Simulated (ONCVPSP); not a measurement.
## Run report: Cs, pseudopotential generation

Caesium (Cs, Z = 55), core [Kr] 4d10, reference valence 5s2 5p6 (an ion of charge +1), valence charge 9. Level asked for: ONCV potential, Wu-Cohen, scalar-relativistic, made with ONCVPSP 4.0.1.

**The input**
```
# ATOM AND REFERENCE CONFIGURATION
# atsym  z   nc   nv     iexc    psfile
  Cs 55.00    9    2  -118130      upf
#
#   n    l    f
    1    0    2.00
    2    0    2.00
    2    1    6.00
    3    0    2.00
    3    1    6.00
    3    2   10.00
    4    0    2.00
    4    1    6.00
    4    2   10.00
    5    0    2.00
    5    1    6.00
#
# PSEUDOPOTENTIAL AND OPTIMIZATION
# lmax
    2
#
#   l,   rc,      ep,       ncon, nbas, qcut
    0    2.20    0.00    4    8    6.00
    1    3.30    0.00    3    7    5.20
    2    3.35    0.24    4    8    2.80
#
# LOCAL POTENTIAL
# lloc, lpopt,  rc(5),   dvloc0
    4    5    1.40    4.00
#
# VANDERBILT-KLEINMAN-BYLANDER PROJECTORs
# l, nproj, debl
    0    2    3.40
    1    2    1.70
    2    2    1.90
#
# MODEL CORE CHARGE
# icmod, fcfact, rcfact
    0    0.00    0.00
#
# LOG DERIVATIVE ANALYSIS
# epsh1, epsh2, depsh
   -3.00    5.00    0.02
#
# OUTPUT GRID
# rlmax, drl
    6.00    0.01
#
# TEST CONFIGURATIONS
# ncnf
    4
# nvcnf
#   n    l    f
    3
    5    0    2.00
    5    1    6.00
    6    0    1.00
#
    3
    5    0    2.00
    5    1    6.00
    6    0    0.50
#
    3
    5    0    2.00
    5    1    6.00
    6    1    1.00
#
    3
    5    0    1.00
    5    1    6.00
    6    0    1.00
#
```

Command:
```bash
oncvpsp.x < Cs.dat > Cs.out
```

**The program's output (extracts)**
```
ONCVPSP  (Optimized Norm-Conservinng Vanderbilt PSeudopotential)
scalar-relativistic version 4.0.1

#   n    l    f        energy (Ha)
    1    0    2.00    -1.3156665E+03
    2    0    2.00    -2.0653578E+02
    2    1    6.00    -1.8532164E+02
    3    0    2.00    -4.3084053E+01
    3    1    6.00    -3.6256696E+01
    3    2   10.00    -2.6224997E+01
    4    0    2.00    -8.2813859E+00
    4    1    6.00    -6.0978915E+00
    4    2   10.00    -2.9195986E+00
    5    0    2.00    -1.1757643E+00
    5    1    6.00    -6.8684279E-01

Reference configufation results
  iterations    22
  all-electron total energy (Ha)   -7.78597043D+03

Begin loop to  construct optimized pseudo wave functions
and semi-local pseudopoentials for all angular momenta

   Wellstate for l =  0  n =  8
     eigenvalue =   2.2242
     asymptotic potential =   2.7242
     half-point radius =  4.5359

Calculating optimized projector #   1

 for l=   0

    Fraction of norm inside rc  0.806777
    Optimizing pswf for qcut=   5.99 a_B^-1,  ecut=  17.95 Ha
    Residual kinetic energy error=  1.48D-07 Ha
 ERROR pspot:  first pseudo wave function has node,          program will stop
 ERROR pspot: try changing psp parameters for this l
```

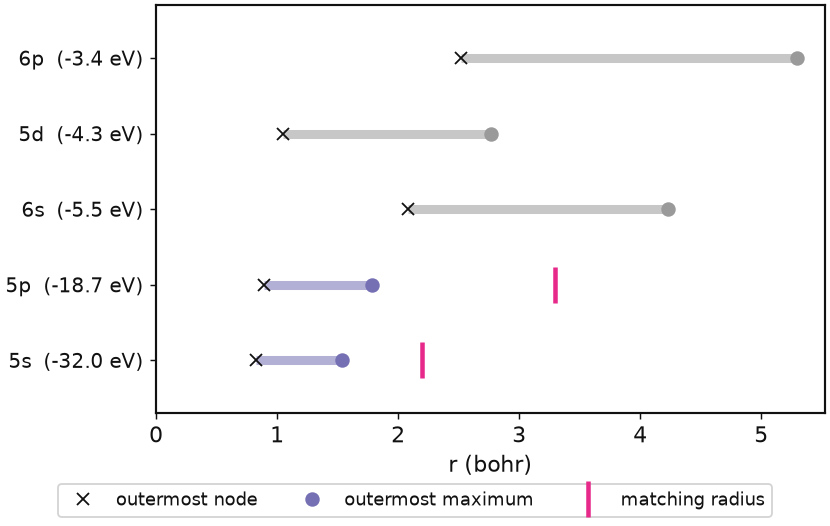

Figure 1. Outer shells of the all-electron reference atom: each bar runs from the outermost node (or the nucleus) to the outermost maximum of u(r); the tick is the radius chosen for the pseudo-wave. Shells without a tick have no pseudo-wave of their own. Levels, nodes and maxima are from ld1.x, scalar-relativistic.

- Radii against the shells: 5s: 2.20 bohr, outside the maximum; 5p: 3.30 bohr, outside the maximum.

**Outcome**

- outcome: ended with an error
- hardware: 1 CPU thread, shared host

**What went wrong**

The generator stopped with the message “ERROR pspot: first pseudo wave function has node, program will stop”. In words: the optimised pseudo-wave of the first projector has a node, so the radial equation cannot be inverted for a potential. It was at work on the s channel when it stopped.

Run time: the ONCVPSP run behind this lasted 0.34 s of wall time on one thread (processor not recorded).
